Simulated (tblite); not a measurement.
Geometry relaxation, with input and output: CH₈AlB₂N (part 1 of 4)

CH₈AlB₂N, SMILES B[N](B)[AlH][CH3], computed with GFN2-xTB geometry optimisation, gas phase (tblite 0.8.0).

It belongs to a series of runs on one base structure; here: B replaced by Al.

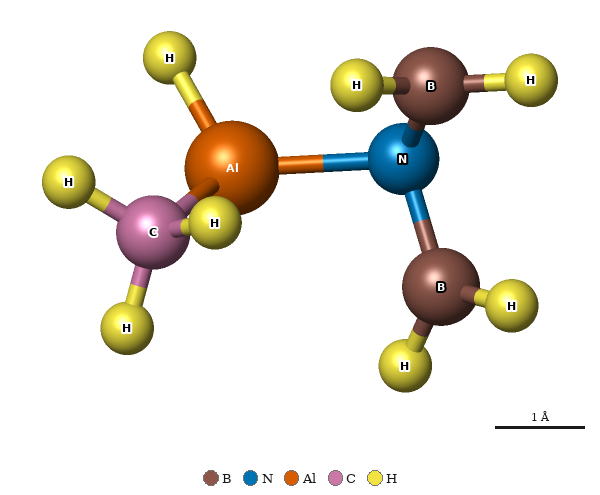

*The structure as given in the input (ball-and-stick view, seen at a tilt). Sticks mark near contacts.*

Bond lengths as drawn: Al–C 1.99 Å, Al–H 1.62 Å, Al–N 1.93 Å, B–H 1.17 to 1.20 Å, B–N 1.51 to 1.52 Å and C–H 1.12 to 1.13 Å.

### Summary

| quantity | value |
| --- | --- |
| outcome | converged |
| total energy | −346.4192 eV |
| hardware | 1 CPU thread, shared host |
| wall time | 0.92 s |
| peak memory | 0.18 GiB |

### Input
```
{"job": {"kind": "relax", "xc": "GFN2-xTB", "basis": "xTB"}, "charge": 0, "multiplicity": 1}
B     -1.226100     1.250400     0.626400
N     -1.256900    -0.269800     0.676900
B     -1.579700    -0.814800    -0.698200
Al     0.573000    -0.806500     0.957600
C      1.886400    -0.112700    -0.368600
H     -0.198000     1.739600     0.320500
H     -2.198600     1.857200     0.266700
H     -1.356100    -1.918900    -1.011200
H     -2.107600    -0.094400    -1.464200
H      1.016700    -0.863200     2.512800
H      2.148100    -0.896700    -1.132200
H      1.457700     0.794000    -0.869900
H      2.836700     0.136100     0.165800
```

The first line tells a small driver script what to run in tblite; the rest is the geometry in Å.

Run as:
```bash
OMP_NUM_THREADS=1 python <driver script> task.json out
```

### The program's output
```
step      E/eV     max force
  0    -344.86906    2.874
  1    -345.20288    1.839
  2    -345.47429    2.118
  3    -345.57645    1.110
  4    -345.69900    0.667
  5    -345.73572    0.611
  6    -345.81394    0.650
  7    -345.85976    0.720
  8    -345.91776    0.732
  9    -345.97099    0.634
 10    -346.03313    0.561
 11    -346.09722    0.567
 12    -346.15505    0.608
 13    -346.19118    0.479
 14    -346.21158    0.356
 15    -346.22949    0.369
 16    -346.24957    0.429
 17    -346.26521    0.410
 18    -346.27461    0.275
 19    -346.28206    0.268
 20    -346.29101    0.389
 21    -346.30362    0.407
 22    -346.31363    0.320
 23    -346.31955    0.207
 24    -346.32410    0.264
 25    -346.32880    0.216
 26    -346.33312    0.196
 27    -346.33672    0.136
 28    -346.33982    0.203
 29    -346.34318    0.218
 30    -346.34712    0.172
 31    -346.35177    0.187
 32    -346.35740    0.200
 33    -346.36362    0.244
 34    -346.36876    0.179
 35    -346.37182    0.121
 36    -346.37379    0.117
 37    -346.37585    0.140
 38    -346.37817    0.175
 39    -346.38068    0.152
 40    -346.38328    0.184
 41    -346.38616    0.162
 42    -346.38872    0.153
 43    -346.39024    0.092
 44    -346.39109    0.081
 45    -346.39187    0.080
 46    -346.39311    0.095
 47    -346.39464    0.099
 48    -346.39622    0.087
 49    -346.39755    0.101
 50    -346.39878    0.093
 51    -346.40018    0.112
 52    -346.40169    0.129
 53    -346.40293    0.110
 54    -346.40375    0.075
 55    -346.40441    0.062
 56    -346.40505    0.073
 57    -346.40565    0.062
 58    -346.40614    0.053
 59    -346.40656    0.054
 60    -346.40698    0.061
 61    -346.40749    0.062
 62    -346.40801    0.066
 63    -346.40860    0.076
 64    -346.40942    0.096
 65    -346.41061    0.104
 66    -346.41183    0.102
 67    -346.41261    0.055
 68    -346.41285    0.047
 69    -346.41295    0.034
 70    -346.41302    0.025
 71    -346.41320    0.026
 72    -346.41331    0.036
 73    -346.41342    0.025
 74    -346.41346    0.018
 75    -346.41347    0.015
 76    -346.41349    0.013
 77    -346.41351    0.017
 78    -346.41354    0.013
 79    -346.41356    0.015
 80    -346.41359    0.017
 81    -346.41362    0.019
 82    -346.41369    0.026
 83    -346.41380    0.033
 84    -346.41397    0.037
 85    -346.41413    0.035
 86    -346.41427    0.043
 87    -346.41442    0.047
 88    -346.41470    0.061
 89    -346.41518    0.083
 90    -346.41580    0.080
 91    -346.41642    0.051
 92    -346.41574    0.184
 93    -346.41711    0.046
 94    -346.41731    0.037
 95    -346.41716    0.131
 96    -346.41769    0.023
 97    -346.41782    0.023
 98    -346.41797    0.054
 99    -346.41807    0.027
100    -346.41815    0.018
101    -346.41830    0.029
102    -346.41845    0.025
103    -346.41863    0.023
104    -346.41893    0.048
105    -346.41879    0.085
106    -346.41911    0.022
107    -346.41914    0.018
108    -346.41918    0.017
109    -346.41919    0.011
110    -346.41920    0.007
```

### Trajectory as extended XYZ (Å, eV, eV/Å), 61 of the 111 frames kept, from step=0 to step=110
```
13
Properties=species:S:1:pos:R:3:forces:R:3 step=0 energy=-344.86906
B    -1.2261    1.2504    0.6264   -0.7280  -1.7220  -1.4970
N    -1.2569   -0.2698    0.6769    1.1560   0.6640  -2.5460
B    -1.5797   -0.8148   -0.6982   -0.1780   1.3410   2.1890
Al    0.5730   -0.8065    0.9576   -0.8200   1.2380   0.8550
C     1.8864   -0.1127   -0.3686    0.4490  -0.5910  -0.2060
H    -0.1980    1.7396    0.3205    0.0150   0.1540   0.8340
H    -2.1986    1.8572    0.2667    0.3110  -0.3770   0.7630
H    -1.3561   -1.9189   -1.0112    0.1780  -0.2530   0.2950
H    -2.1076   -0.0944   -1.4642   -0.0090  -0.1400   0.0060
H     1.0167   -0.8632    2.5128   -0.3100  -0.3600  -0.6570
H     2.1481   -0.8967   -1.1322   -0.0670   0.8250   0.2630
H     1.4577    0.7940   -0.8699    0.5890  -0.8200   0.2630
H     2.8367    0.1361    0.1658   -0.5850   0.0390  -0.5620
13
Properties=species:S:1:pos:R:3:forces:R:3 step=2 energy=-345.47429
B    -1.2486    1.1830    0.5499    0.3780   0.8530  -0.7970
N    -1.1993   -0.2364    0.5765    0.7600   0.0670   0.7830
B    -1.5933   -0.7749   -0.6283   -0.6580  -0.9790  -1.7590
Al    0.5431   -0.7436    0.9934    0.3470   0.7370   0.0760
C     1.8951   -0.1386   -0.3684   -0.4150  -0.2140   0.4940
H    -0.2032    1.7442    0.3661   -0.2030   0.0010   0.6800
H    -2.1889    1.8379    0.3044   -0.2570  -0.2470   0.3960
H    -1.3490   -1.9157   -0.9881    0.0350   0.4480   0.6070
H    -2.1086   -0.1027   -1.4599   -0.1630  -0.1400   0.1670
H     0.9988   -0.8817    2.4816   -0.3380  -0.2640  -0.1870
H     2.1484   -0.8648   -1.1279    0.1690  -0.1490  -0.3810
H     1.4860    0.7548   -0.8584    0.1630  -0.1950  -0.0260
H     2.8152    0.1391    0.1414    0.1820   0.0830  -0.0540
13
Properties=species:S:1:pos:R:3:forces:R:3 step=4 energy=-345.69900
B    -1.2372    1.1960    0.4730    0.2020   0.0820   0.0560
N    -1.1434   -0.2282    0.5421   -0.4360   0.0610  -0.5010
B    -1.6254   -0.7975   -0.6594    0.1090  -0.0440   0.0440
Al    0.5521   -0.6727    1.0165    0.4920   0.2080  -0.0210
C     1.8829   -0.1650   -0.3459    0.3000  -0.0280  -0.1750
H    -0.2120    1.7522    0.4262    0.3120   0.4320   0.3390
H    -2.2037    1.8165    0.3434   -0.4550  -0.0400   0.0640
H    -1.3437   -1.8970   -0.9457    0.0140  -0.3210   0.1510
H    -2.1241   -0.1116   -1.4546   -0.4630   0.0190  -0.1990
H     0.9707   -0.9067    2.4587   -0.2060  -0.2150   0.2500
H     2.1570   -0.8568   -1.1440    0.0280  -0.1680   0.0000
H     1.5071    0.7268   -0.8549   -0.1020   0.0600  -0.0600
H     2.8154    0.1445    0.1268    0.2060  -0.0460   0.0510
13
Properties=species:S:1:pos:R:3:forces:R:3 step=6 energy=-345.81394
B    -1.2203    1.2137    0.4209   -0.2410   0.1470   0.5360
N    -1.1264   -0.2114    0.4801    0.1400   0.3190  -0.3190
B    -1.6448   -0.8147   -0.6855    0.0930   0.2350   0.1010
Al    0.5900   -0.6014    1.0309   -0.2550  -0.0520  -0.1340
C     1.9015   -0.1830   -0.3464    0.4620   0.2840  -0.3580
H    -0.1942    1.7936    0.5007    0.0290   0.2770   0.1670
H    -2.2449    1.7936    0.3784    0.1470  -0.1300  -0.1140
H    -1.3384   -1.9129   -0.9023   -0.0760  -0.4690  -0.0930
H    -2.1735   -0.1207   -1.4654   -0.3730  -0.2480  -0.1490
H     0.9323   -0.9438    2.4636   -0.1500  -0.1290   0.3200
H     2.1660   -0.8653   -1.1554    0.0350  -0.2150   0.1060
H     1.5154    0.7086   -0.8563   -0.0820   0.0620  -0.0420
H     2.8330    0.1441    0.1189    0.2700  -0.0820  -0.0200
13
Properties=species:S:1:pos:R:3:forces:R:3 step=7 energy=-345.85976
B    -1.2157    1.2270    0.4125   -0.2700   0.1660   0.6470
N    -1.1203   -0.1980    0.4498    0.4190   0.4000  -0.2290
B    -1.6504   -0.8199   -0.6985    0.0640   0.1420   0.0410
Al    0.6047   -0.5735    1.0328   -0.4120  -0.1480  -0.1190
C     1.9195   -0.1841   -0.3543    0.3050   0.2820  -0.2050
H    -0.1847    1.8186    0.5358   -0.2000   0.1340   0.1070
H    -2.2621    1.7818    0.3899    0.3300  -0.0890  -0.1580
H    -1.3380   -1.9302   -0.8856   -0.1610  -0.2600  -0.1240
H    -2.2041   -0.1293   -1.4739   -0.2680  -0.3900  -0.0740
H     0.9125   -0.9626    2.4744   -0.1650  -0.0540   0.1660
H     2.1708   -0.8753   -1.1584    0.0600  -0.1860   0.1070
H     1.5158    0.7039   -0.8585   -0.0020   0.0600  -0.0640
H     2.8477    0.1421    0.1163    0.3010  -0.0560  -0.0960
13
Properties=species:S:1:pos:R:3:forces:R:3 step=9 energy=-345.97099
B    -1.2152    1.2668    0.4425    0.0030   0.0910   0.4130
N    -1.0899   -0.1477    0.3735    0.5870   0.1740  -0.1660
B    -1.6552   -0.8289   -0.7253   -0.0440  -0.0970  -0.0170
Al    0.6204   -0.5313    1.0275   -0.1740  -0.2840  -0.0730
C     1.9709   -0.1711   -0.3782   -0.1870  -0.0150   0.3030
H    -0.1786    1.8798    0.6135   -0.5190  -0.0670   0.1010
H    -2.2834    1.7576    0.4011    0.2500   0.1850  -0.0860
H    -1.3503   -1.9766   -0.8592   -0.2850   0.3420  -0.0790
H    -2.2851   -0.1735   -1.4961    0.0300  -0.5760   0.1390
H     0.8598   -1.0024    2.5053   -0.2170   0.1320  -0.2940
H     2.1847   -0.9087   -1.1572    0.0600   0.0700   0.1750
H     1.5167    0.7017   -0.8696    0.2730   0.0060  -0.1060
H     2.9007    0.1348    0.1045    0.2220   0.0380  -0.3090
13
Properties=species:S:1:pos:R:3:forces:R:3 step=11 energy=-346.09722
B    -1.2176    1.3053    0.5032    0.3100  -0.1700  -0.1840
N    -1.0108   -0.0795    0.2693   -0.0920  -0.1570  -0.1570
B    -1.6618   -0.8365   -0.7402    0.0260  -0.1060   0.0780
Al    0.6190   -0.5103    1.0173    0.4580  -0.3130  -0.0710
C     2.0141   -0.1592   -0.3814   -0.2300  -0.2090   0.4550
H    -0.2146    1.9391    0.7045   -0.3510   0.0010   0.2380
H    -2.2838    1.7478    0.4073   -0.1770   0.3600   0.0640
H    -1.3857   -2.0000   -0.8396   -0.1920   0.4600   0.0340
H    -2.3662   -0.2668   -1.5080    0.0990  -0.3360   0.1880
H     0.7870   -1.0328    2.5119   -0.2250   0.2130  -0.4750
H     2.2028   -0.9340   -1.1381   -0.0280   0.1960   0.2170
H     1.5425    0.6973   -0.8884    0.3830  -0.0300  -0.0670
H     2.9706    0.1302    0.0644    0.0210   0.0920  -0.3200
13
Properties=species:S:1:pos:R:3:forces:R:3 step=13 energy=-346.19118
B    -1.2107    1.3150    0.5155    0.0090  -0.0580  -0.3470
N    -0.9410   -0.0345    0.1757   -0.4070  -0.2330   0.0970
B    -1.6702   -0.8409   -0.7411    0.1490   0.0900   0.0790
Al    0.6339   -0.5010    1.0110    0.3200  -0.1770  -0.2190
C     2.0329   -0.1651   -0.3551    0.1970   0.0520   0.0340
H    -0.2658    1.9791    0.7952   -0.0380   0.0240   0.2590
H    -2.2858    1.7561    0.4243   -0.1020   0.1620   0.0740
H    -1.4206   -1.9881   -0.8173    0.0130  -0.0510   0.1110
H    -2.4173   -0.3563   -1.5021   -0.0960   0.0480   0.0440
H     0.7171   -1.0444    2.4789   -0.1660   0.1460  -0.2700
H     2.2140   -0.9361   -1.1119   -0.1000  -0.0710   0.1410
H     1.5915    0.6831   -0.9023    0.1860   0.0060   0.0430
H     3.0177    0.1338    0.0114    0.0370   0.0630  -0.0460
13
Properties=species:S:1:pos:R:3:forces:R:3 step=15 energy=-346.22949
B    -1.2075    1.3178    0.4951   -0.1770   0.0790  -0.0860
N    -0.9345   -0.0304    0.1507    0.0070   0.0390   0.3620
B    -1.6686   -0.8407   -0.7428   -0.0930  -0.0320  -0.0980
Al    0.6575   -0.5047    0.9945   -0.2050  -0.0150  -0.2500
C     2.0519   -0.1651   -0.3432    0.2680   0.1340  -0.2160
H    -0.2889    1.9942    0.8481   -0.0440  -0.1260   0.1050
H    -2.2928    1.7681    0.4371    0.1010   0.0100  -0.0160
H    -1.4322   -1.9863   -0.7992    0.0850  -0.2060   0.0980
H    -2.4429   -0.3871   -1.4961   -0.0740   0.1210   0.0340
H     0.6786   -1.0405    2.4481   -0.1040   0.0670  -0.1130
H     2.2125   -0.9420   -1.0941   -0.0520  -0.1860   0.0560
H     1.6226    0.6775   -0.9047    0.0590   0.0670   0.0320
H     3.0400    0.1397   -0.0112    0.2290   0.0470   0.0920
13
Properties=species:S:1:pos:R:3:forces:R:3 step=16 energy=-346.24957
B    -1.2092    1.3234    0.4866   -0.1860   0.0520   0.0650
N    -0.9380   -0.0295    0.1499    0.1300   0.1280   0.3020
B    -1.6672   -0.8416   -0.7460   -0.1970  -0.0810  -0.0760
Al    0.6684   -0.5133    0.9750   -0.3820   0.0870  -0.1760
C     2.0717   -0.1595   -0.3435    0.1930   0.0880  -0.1890
H    -0.3026    1.9998    0.8785   -0.0570  -0.1920   0.0130
H    -2.2953    1.7778    0.4410    0.1280  -0.0310  -0.0750
H    -1.4371   -1.9924   -0.7882    0.1030  -0.1380   0.0770
H    -2.4602   -0.4006   -1.4923    0.0060   0.1140   0.0690
H     0.6545   -1.0344    2.4286   -0.0670   0.0220  -0.0770
H     2.2094   -0.9526   -1.0811    0.0150  -0.1600  -0.0070
H     1.6407    0.6792   -0.9060    0.0410   0.0890  -0.0190
H     3.0607    0.1443   -0.0203    0.2730   0.0210   0.0930
13
Properties=species:S:1:pos:R:3:forces:R:3 step=18 energy=-346.27461
B    -1.2192    1.3309    0.4870   -0.0330  -0.0600   0.1720
N    -0.9460   -0.0271    0.1628   -0.0650   0.0290  -0.0910
B    -1.6707   -0.8454   -0.7467   -0.1380  -0.0450   0.1470
Al    0.6668   -0.5274    0.9388   -0.1890   0.2000  -0.0120
C     2.1054   -0.1473   -0.3508    0.0150  -0.0370   0.0190
H    -0.3229    1.9966    0.9132   -0.0250  -0.1780  -0.0330
H    -2.2937    1.7933    0.4374   -0.0360  -0.0100  -0.1310
H    -1.4393   -2.0052   -0.7744    0.0930   0.0570   0.0460
H    -2.4799   -0.4118   -1.4838    0.0810   0.0840   0.0980
H     0.6218   -1.0222    2.3996   -0.0350  -0.0310  -0.0780
H     2.2064   -0.9732   -1.0629    0.1180   0.0190  -0.0480
H     1.6664    0.6889   -0.9102    0.1050   0.0410  -0.0860
H     3.1005    0.1503   -0.0279    0.1100  -0.0680  -0.0040
13
Properties=species:S:1:pos:R:3:forces:R:3 step=20 energy=-346.29101
B    -1.2303    1.3296    0.4967    0.0310  -0.0490   0.1090
N    -0.9516   -0.0222    0.1627   -0.3050  -0.0710  -0.2310
B    -1.6845   -0.8513   -0.7361    0.0260   0.0130   0.1800
Al    0.6504   -0.5161    0.9194    0.2500   0.1330   0.0740
C     2.1246   -0.1433   -0.3541   -0.0530  -0.0360   0.1010
H    -0.3335    1.9817    0.9310    0.0230  -0.1010   0.0130
H    -2.2949    1.7990    0.4268   -0.1550   0.0280  -0.1150
H    -1.4323   -2.0090   -0.7625    0.0290   0.1080   0.0350
H    -2.4851   -0.4098   -1.4726    0.0050   0.0410   0.0600
H     0.6019   -1.0195    2.3787   -0.0390  -0.0260  -0.0910
H     2.2138   -0.9824   -1.0579    0.1260   0.1300  -0.0080
H     1.6884    0.6955   -0.9181    0.1720  -0.0390  -0.0750
H     3.1286    0.1482   -0.0317   -0.1100  -0.1300  -0.0530
13
Properties=species:S:1:pos:R:3:forces:R:3 step=22 energy=-346.31363
B    -1.2478    1.3274    0.5078   -0.0670   0.0100   0.0080
N    -0.9644   -0.0101    0.1367   -0.0790  -0.0040   0.0640
B    -1.7113   -0.8630   -0.7164    0.1000   0.0880  -0.0270
Al    0.6455   -0.4751    0.8971    0.3120   0.0170   0.0710
C     2.1541   -0.1421   -0.3511   -0.0310   0.0240  -0.0270
H    -0.3511    1.9577    0.9787    0.0060  -0.0750   0.0070
H    -2.3096    1.8053    0.4100   -0.0820   0.0250  -0.0590
H    -1.4211   -2.0083   -0.7320   -0.0710   0.0280   0.0090
H    -2.5035   -0.4125   -1.4510   -0.1230  -0.0580  -0.0050
H     0.5570   -1.0236    2.3359   -0.0040   0.0040  -0.0570
H     2.2368   -0.9877   -1.0507    0.0700   0.1180   0.0380
H     1.7420    0.6969   -0.9361    0.1480  -0.0450  -0.0550
H     3.1691    0.1357   -0.0465   -0.1780  -0.1310   0.0350
```

Hardware used: one thread of Arm Neoverse N1. The machine was shared with other jobs.
